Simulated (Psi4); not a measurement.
# [NH4]+ (ammonium), step by step

Wanted: a structure relaxation (singlet [NH4]+, PBE0-D4/cc-pVDZ), then the energy (doublet [NH4]2+, UPBE0-D4/cc-pVDZ), then a structure relaxation (doublet [NH4]2+, UPBE0-D4/cc-pVDZ), then the energy (singlet [NH4]+, PBE0-D4/cc-pVDZ) of H4N. 

The results are computed with Psi4 1.11.

**1. The structure to begin with**

[NH4]+: 5 atoms, total charge +1, spin state singlet. As SMILES, `[NH4+]`. The coordinates come from a PBE0-D4/def2-TZVP relaxation. The run starts from this shape.

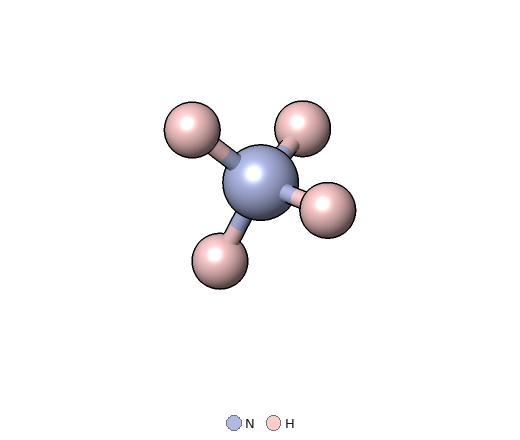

The structure, seen from a chosen angle (nitrogen light blue, hydrogen pink).

**2. A geometry optimisation at PBE0-D4/cc-pVDZ (density fitting) (run 1)**

h4n.dat reads:

```
memory 1600 mb

molecule geom {
  1 1
  N      0.000010     0.000010     0.000000
  H      0.453330    -0.447860     0.801010
  H     -0.972430     0.216180     0.235210
  H      0.023940    -0.633460    -0.803650
  H      0.495160     0.865130    -0.232580
}


e_tot, wfn = opt('pbe0-d4/cc-pVDZ', return_wfn=True)
print_variables()
```

Launch:

```
$ psi4 -i h4n.dat -o h4n.out -n 1
```

h4n.out:

```text
Psi4 1.11 release

gradient() will perform analytic gradient computation.

   => Loading Basis Set <=

    Name: CC-PVDZ
    Role: ORBITAL
    Keyword: BASIS

   => PBE0-D4(BJ,EEQ)ATM: Empirical Dispersion <=

        a1 =       0.400856
        a2 =       5.029288
       alp =      16.000000
        s6 =       1.000000
        s8 =       1.200655
        s9 =       1.000000
        ga =       3.000000
        gc =       2.000000
        wf =       6.000000

         ---------------------------------------------------------
                                   SCF
                              RKS Reference
                        1 Threads,   1525 MiB Core
         ---------------------------------------------------------

  ==> Geometry <==

    Molecular point group: c1
    Full point group: C1

    Geometry (in Angstrom), charge = 1, multiplicity = 1:

       Center              X                  Y                   Z               Mass
    ------------   -----------------  -----------------  -----------------  -----------------
         N            0.000002235342     0.000002794178     0.000000558836    14.003074004430
         H            0.453322235342    -0.447867205822     0.801010558836     1.007825032230
         H           -0.972437764658     0.216172794178     0.235210558836     1.007825032230
         H            0.023932235342    -0.633467205822    -0.803649441164     1.007825032230
         H            0.495152235342     0.865122794178    -0.232579441164     1.007825032230

  Running in c1 symmetry.

  Rotational constants: A =      5.98718  B =      5.98685  C =      5.98680 [cm^-1]
  Rotational constants: A = 179491.04920  B = 179481.30006  C = 179479.65772 [MHz]
  Nuclear repulsion =   16.375270078084789

  Charge       = 1
  Multiplicity = 1
  Electrons    = 10
  Nalpha       = 5
  Nbeta        = 5

  ==> Algorithm <==

  SCF Algorithm Type is DF.
  DIIS enabled.
  MOM disabled.
  Fractional occupation disabled.
  Guess Type is SAD.
  Energy threshold   = 1.00e-08
  Density threshold  = 1.00e-08
  Integral threshold = 1.00e-12

  ==> Primary Basis <==

  Basis Set: CC-PVDZ
    Blend: CC-PVDZ
    Number of shells: 18
    Number of basis functions: 34
    Number of Cartesian functions: 35
    Spherical Harmonics?: true
    Max angular momentum: 2

  ==> DFT Potential <==

   => LibXC <=

    Version 7.1.2

   => Composite Functional: PBE0-D4BJEEQATM <=

    PBE0-d4bjeeqatm Hyb-GGA Exchange-Correlation Functional

    Deriv               =              1
    GGA                 =           TRUE
    Meta                =          FALSE

    Exchange Hybrid     =           TRUE
    MP2 Hybrid          =          FALSE

   => Exchange Functionals <=

    0.7500   Perdew, Burke & Ernzerhof

   => Exact (HF) Exchange <=

    0.2500               HF

   => Correlation Functionals <=

    1.0000   Perdew, Burke & Ernzerhof

   => LibXC Density Thresholds  <==

    XC_HYB_GGA_XC_PBEH:  1.00E-15

   => Molecular Quadrature <=

    Radial Scheme          =       TREUTLER
    Pruning Scheme         =           NONE
    Nuclear Scheme         =       TREUTLER

    Blocking Scheme        =         OCTREE
    BS radius alpha        =              1
    Pruning alpha          =              1
    Radial Points          =             75
    Spherical Points       =            302
    Total Points           =         109647
    Total Blocks           =            890
    Max Points             =            255
    Max Functions          =             34
    Weights Tolerance      =       1.00E-15

   => Loading Basis Set <=

    Name: (CC-PVDZ AUX)
    Role: JKFIT
    Keyword: DF_BASIS_SCF

  ==> Integral Setup <==

  DFHelper Memory: AOs need 0.002 GiB; user supplied 1.009 GiB.
  SCF_SUBTYPE=INCORE selected. In-core MEM_DF algorithm will be used.
  Using in-core AOs.

  ==> MemDFJK: Density-Fitted J/K Matrices <==

    J tasked:                   Yes
    K tasked:                   Yes
    wK tasked:                   No
    Memory [MiB]:              1033
    Algorithm:                 Core
    Schwarz Cutoff:           1E-12
    Mask sparsity (%):       0.0000
    Fitting Condition:        1E-10

   => Auxiliary Basis Set <=

  Basis Set: (CC-PVDZ AUX)
    Blend: CC-PVDZ-JKFIT
    Number of shells: 60
    Number of basis functions: 162
    Number of Cartesian functions: 181
    Spherical Harmonics?: true
    Max angular momentum: 3

  Cached 100.0% of DFT collocation blocks in 0.108 [GiB].

  Minimum eigenvalue in the overlap matrix is 2.7751170666E-02.
  Reciprocal condition number of the overlap matrix is 5.5528294542E-03.
    Using symmetric orthogonalization.

  ==> Pre-Iterations <==

  SCF Guess: Superposition of Atomic Densities via on-the-fly atomic UHF (no occupation information).

   -------------------------
    Irrep   Nso     Nmo
   -------------------------
     A         34      34
   -------------------------
    Total      34      34
   -------------------------

  ==> Iterations <==

                           Total Energy        Delta E     RMS |[F,P]|

   @DF-RKS iter SAD:   -56.87068885316825   -5.68707e+01   0.00000e+00
   @DF-RKS iter   1:   -56.75785389314147    1.12835e-01   1.29199e-02 DIIS/ADIIS
   @DF-RKS iter   2:   -56.73850411842933    1.93498e-02   1.39638e-02 DIIS/ADIIS
   @DF-RKS iter   3:   -56.83302563936786   -9.45215e-02   2.77193e-04 DIIS/ADIIS
   @DF-RKS iter   4:   -56.83307106594674   -4.54266e-05   3.10414e-05 DIIS
   @DF-RKS iter   5:   -56.83307148992301   -4.23976e-07   7.95456e-07 DIIS
   @DF-RKS iter   6:   -56.83307149024618   -3.23169e-10   3.77909e-08 DIIS
   @DF-RKS iter   7:   -56.83307149024685   -6.75016e-13   9.72801e-10 DIIS
  Energy and wave function converged.
[... 22 lines left out ...]
    Final Occupation by Irrep:
[... 5 lines left out ...]
  @DF-RKS Final Energy:   -56.83307149024685
[... 3 lines left out ...]
    Nuclear Repulsion Energy =             16.3752700780847888
    One-Electron Energy =                -104.9435329681768394
    Two-Electron Energy =                  37.8573059223411690
    DFT Exchange-Correlation Energy =      -6.1218005360585268
    Empirical Dispersion Energy =          -0.0003139864374314
    VV10 Nonlocal Energy =                  0.0000000000000000
    Total Energy =                        -56.8330714902468515
[... 14 lines left out ...]
 Dipole X            :          0.0000141           -0.0000291           -0.0000151
 Dipole Y            :          0.0000143           -0.0000364           -0.0000221
 Dipole Z            :          0.0000024           -0.0000073           -0.0000049
[... 106 lines left out ...]
    Weights Tolerance      =       1.00E-15
[... 47 lines left out ...]
	                                 ==> Convergence Check <==
[... 1 line left out ...]
	Measures of convergence in internal coordinates in au.
[... 4 lines left out ...]
	   Step    Total Energy     Delta E     Max Force     RMS Force      Max Disp      RMS Disp   ~
[... 1 line left out ...]
	  Convergence Criteria     1.00e-06 *    3.00e-04 *             o    1.20e-03 *             o~
[... 147 lines left out ...]
    Weights Tolerance      =       1.00E-15
[... 62 lines left out ...]
                           Total Energy        Delta E     RMS |[F,P]|
[... 1 line left out ...]
   @DF-RKS iter   0:   -56.81801410339645   -5.68180e+01   5.26308e-04
   @DF-RKS iter   1:   -56.83312205511227   -1.51080e-02   2.43935e-04 DIIS/ADIIS
   @DF-RKS iter   2:   -56.83311320322715    8.85189e-06   2.95113e-04 DIIS/ADIIS
   @DF-RKS iter   3:   -56.83315363495681   -4.04317e-05   6.86798e-06 DIIS
   @DF-RKS iter   4:   -56.83315365690120   -2.19444e-08   1.36172e-07 DIIS
   @DF-RKS iter   5:   -56.83315365691082   -9.61364e-12   6.64117e-09 DIIS
  Energy and wave function converged.
[... 22 lines left out ...]
    Final Occupation by Irrep:
[... 5 lines left out ...]
  @DF-RKS Final Energy:   -56.83315365691082
[... 3 lines left out ...]
    Nuclear Repulsion Energy =             16.2926142718806197
    One-Electron Energy =                -104.8035537691704633
    Two-Electron Energy =                  37.7937125831560223
    DFT Exchange-Correlation Energy =      -6.1156123821042883
    Empirical Dispersion Energy =          -0.0003143606727087
    VV10 Nonlocal Energy =                  0.0000000000000000
    Total Energy =                        -56.8331536569108167
[... 14 lines left out ...]
 Dipole X            :          0.0000089           -0.0000216           -0.0000126
 Dipole Y            :          0.0000100           -0.0000241           -0.0000141
 Dipole Z            :          0.0000013           -0.0000033           -0.0000020
[... 91 lines left out ...]
   => Molecular Quadrature <=

    Radial Scheme          =       TREUTLER
    Pruning Scheme         =           NONE
    Nuclear Scheme         =       TREUTLER

    Blocking Scheme        =         OCTREE
    BS radius alpha        =              1
    Pruning alpha          =              1
    Radial Points          =             75
    Spherical Points       =            302
    Total Points           =         109478
    Total Blocks           =            884
    Max Points             =            256
    Max Functions          =             34
    Weights Tolerance      =       1.00E-15

  -Total Gradient:
     Atom            X                  Y                   Z
    ------   -----------------  -----------------  -----------------
       1        0.000005299995     0.000005705432     0.000000072904
       2        0.000030874631    -0.000034057251     0.000056202070
       3       -0.000069559019     0.000014850066     0.000016627108
       4        0.000001414381    -0.000046325666    -0.000056472243
       5        0.000033230127     0.000061312003    -0.000016737681

	total time  =          0 seconds =       0.00 minutes

    			-----------------------------------------

    			 OPTKING 3.0: for geometry optimizations

    			        with contributions from

    			-----------------------------------------

	                            ===> Fragment 1 <==

	 Z (Atomic Numbers)          Masses                          Geom
	       7.000000            14.003074          0.00000313  0.00000350  0.00000048
	       1.000000             1.007825          0.86100748 -0.85059580  1.52138810
	       1.000000             1.007825         -1.84697909  0.41055300  0.44674456
	       1.000000             1.007825          0.04544143 -1.20312027 -1.52640180
	       1.000000             1.007825          0.94048672  1.64311445 -0.44173752

	 - Coordinate -           - BOHR/RAD -       - ANG/DEG -
	 R(1,2)           =         1.944085           1.028766
	 R(1,3)           =         1.944087           1.028767
	 R(1,4)           =         1.944087           1.028767
[... 18 lines of this table left out ...]
	 O(5,1,3,4)       =        -0.955312         -54.735347

	        --- Internal Coordinate Step in ANG or DEG, aJ/ANG or AJ/DEG ---
	-------------------------------------------------------------------------------
	           Coordinate      Previous         Force          Change          New
	           ----------      --------        ------          ------        ------
	               R(1,2)       1.02877       -0.00060       -0.00009       1.02868
	               R(1,3)       1.02877       -0.00060       -0.00009       1.02868
	               R(1,4)       1.02877       -0.00060       -0.00009       1.02868
[... 18 lines of this table left out ...]
	           O(5,1,3,4)     -54.73535        0.00000       -0.00007     -54.73541
	-------------------------------------------------------------------------------

	                                 ==> Convergence Check <==

	Measures of convergence in internal coordinates in au.

	Criteria marked as inactive (o), active & met (*), and active & unmet ( ).

	----------------------------------------------------------------------------------------------
	   Step    Total Energy     Delta E     Max Force     RMS Force      Max Disp      RMS Disp
	----------------------------------------------------------------------------------------------
	  Convergence Criteria     1.00e-06 *    3.00e-04 *             o    1.20e-03 *             o
	----------------------------------------------------------------------------------------------
	     2     -56.83315366   -8.22e-05      7.32e-05 *    3.10e-05 o    1.64e-04 *    6.99e-05 o  ~
	----------------------------------------------------------------------------------------------

Next Geometry in Ang
	Fragment 1 (Ang)

	    N  -0.0000009319  -0.0000009083   0.0000001698
	    H   0.4555894595  -0.4500728289   0.8050181315
	    H  -0.9772987547   0.2172356602   0.2363872184
	    H   0.0240434616  -0.6366079218  -0.8076726376
	    H   0.4976454240   0.8694221193  -0.2337361492

    Final optimized geometry and variables:
    Molecular point group: c1
    Full point group: C1

    Geometry (in Angstrom), charge = 1, multiplicity = 1:

    N            0.000001655104     0.000001851931     0.000000253377
    H            0.455625535253    -0.450115914937     0.805083909450
    H           -0.977379241604     0.217255290435     0.236407042314
    H            0.024046568935    -0.636663827051    -0.807737044911
    H            0.497684140816     0.869498720178    -0.233757427358

  Variable Map:
  ----------------------------------------------------------------------------
  "CURRENT ENERGY"                                  =>     -56.833153656911
  "CURRENT REFERENCE ENERGY"                        =>     -56.833153656911
  "DD SOLVATION ENERGY"                             =>       0.000000000000
  "DFT FUNCTIONAL TOTAL ENERGY"                     =>     -56.832839296238
  "DFT TOTAL ENERGY"                                =>     -56.833153656911
  "DFT VV10 ENERGY"                                 =>       0.000000000000
  "DFT XC ENERGY"                                   =>      -6.115612382104
  "DISPERSION CORRECTION ENERGY"                    =>      -0.000314360673
  "GRID ELECTRONS ALPHA"                            =>       4.999998354436
  "GRID ELECTRONS BETA"                             =>       4.999998354436
  "GRID ELECTRONS TOTAL"                            =>       9.999996708872
  "NUCLEAR REPULSION ENERGY"                        =>      16.292614271881
  "ONE-ELECTRON ENERGY"                             =>    -104.803553769170
  "OPTIMIZATION ITERATIONS"                         =>       2.000000000000
  "PBE0-D4(BJ,EEQ)ATM DISPERSION CORRECTION ENERGY" =>      -0.000314360673
  "PCM POLARIZATION ENERGY"                         =>       0.000000000000
  "PE ENERGY"                                       =>       0.000000000000
  "SCF ITERATION ENERGY"                            =>     -56.833153656911
  "SCF ITERATIONS"                                  =>       5.000000000000
  "SCF TOTAL ENERGY"                                =>     -56.833153656911
  "TWO-ELECTRON ENERGY"                             =>      37.793712583156
  "XC GRID RADIAL POINTS"                           =>      75.000000000000
  "XC GRID SPHERICAL POINTS"                        =>     302.000000000000
  "XC GRID TOTAL POINTS"                            =>  109478.000000000000

  Array Variable Map:
  ----------------------------------------------------------------------------
  "-D GRADIENT"                                     =>      -0.000000000593 ... 0.000002190313 5 by 3
  "CURRENT DIPOLE"                                  =>      -0.000012624456 ... -0.000001987050 1 by 3
  "CURRENT GRADIENT"                                =>       0.000005299995 ... -0.000016737681 5 by 3
  "DFT TOTAL GRADIENT"                              =>       0.000005299995 ... -0.000016737681 5 by 3
  "DISPERSION CORRECTION GRADIENT"                  =>      -0.000000000593 ... 0.000002190313 5 by 3
  "PBE0-D4(BJ,EEQ)ATM DISPERSION CORRECTION GRADIENT" =>      -0.000000000593 ... 0.000002190313 5 by 3
  "SCF DIPOLE"                                      =>      -0.000012624456 ... -0.000001987050 1 by 3
  "SCF TOTAL ENERGIES"                              =>     -56.818014103396 ... -56.833153656911 1 by 6
  "SCF TOTAL GRADIENT"                              =>       0.000005299995 ... -0.000016737681 5 by 3

    Psi4 run time: 0:00:07.01
```

Standard output:

```text
Optimizer: Optimization complete!
```

It took 9.9 s on 1 thread of Intel Xeon 6975P-C (Granite Rapids), shared host; peak memory 0.39 GiB.

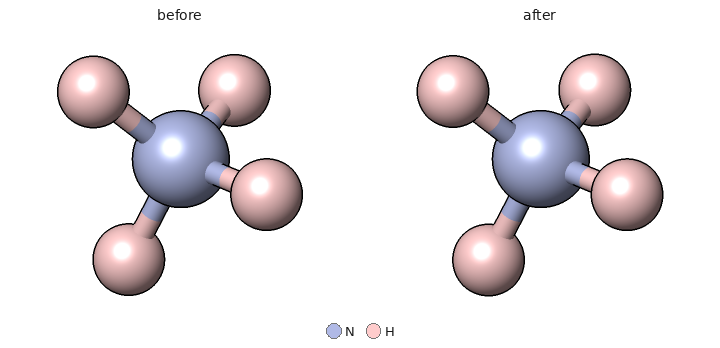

Before and after, at one scale.

After the run. Bond lengths: N1–H2 1.029 Å, N1–H3 1.029 Å, N1–H4 1.029 Å, N1–H5 1.029 Å. Angles: H2–N1–H3 109.5°, H2–N1–H4 109.5°, H2–N1–H5 109.5°, H3–N1–H4 109.5°, H3–N1–H5 109.5°, H4–N1–H5 109.5°.

**3. Doublet [NH4]2+: the energy at UPBE0-D4/cc-pVDZ (density fitting) (run 2)**

h4n.inp reads:

```
memory 1600 MB

molecule system {
  2 2
  N
  H 1 1.028765
  H 1 1.028765 2 109.47092
  H 1 1.028767 2 109.47002 3 -119.9981
  H 1 1.028764 2 109.47287 4 -120.00103
}

set globals {
  basis     cc-pVDZ
  reference uks
}

E = energy("pbe0-d4")
```

Launch:

```
$ psi4 -n 1 h4n.inp h4n.out
```

h4n.out, shortened:

```text
[...]
  Running in c1 symmetry.
[...]
  Nuclear repulsion =   16.292621784658046
[...]
  Multiplicity = 2
[...]
  Nalpha       = 5
  Nbeta        = 4
[...]
    Number of basis functions: 34
[...]
   @DF-UKS iter   1:   -55.84360558664768    1.01902e+00   4.98039e-03 ADIIS/DIIS
[...]
   @DF-UKS iter  14:   -55.86038222376910   -5.23676e-09   6.72901e-07 DIIS
[...]
   @S^2 Observed:                7.529641327E-01
[...]
  @DF-UKS Final Energy:   -55.86038222376910
   => Energetics <=
    Nuclear Repulsion Energy =             16.2926217846580457
    One-Electron Energy =                 -99.8390760619023752
    Two-Electron Energy =                  33.5092535168126986
    DFT Exchange-Correlation Energy =      -5.8229818304833163
    Empirical Dispersion Energy =          -0.0001996328541639
    VV10 Nonlocal Energy =                  0.0000000000000000
    Total Energy =                        -55.8603822237691006
  UHF NO Occupations:
  HONO-2 :    3  A 1.9997749
  HONO-1 :    4  A 1.9988772
[...]
```

It took 5.4 s on 1 thread of Intel Xeon 6975P-C (Granite Rapids), shared host; peak memory 0.36 GiB.

(Continued in part 2 of 3.)
